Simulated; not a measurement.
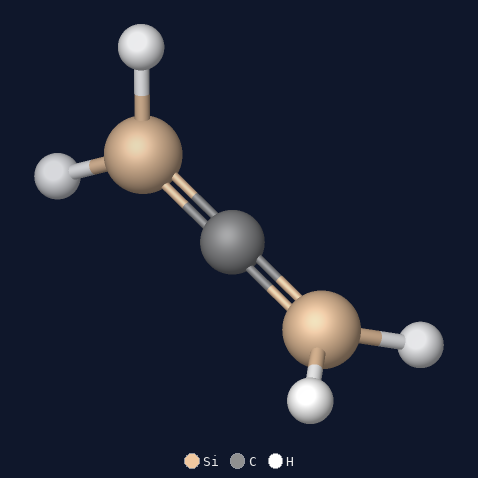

Source: calculation with the program.

Rendered structure (ball-and-stick style).

Which formula does it have?

Answer. CH₄Si₂, 7 atoms: 1 carbon, 4 hydrogen and 2 silicon.

How many sets of symmetry-equivalent atoms are there?

Answer. 3: 2 Si, 1 C, 4 H.

Name some functional groups or characteristic bonds that it holds.

Answer. Among them: Si–H bond.

Write the SMILES.

Answer. [SiH2]=C=[SiH2]

Give the symmetry (Schoenflies symbol).

Answer. D2d.

The PBE0-D4/def2-TZVP relaxation behind this (7 atoms in its input) took 27 s on 2 threads of Arm Neoverse V2. The host was shared, and the program was a development build.
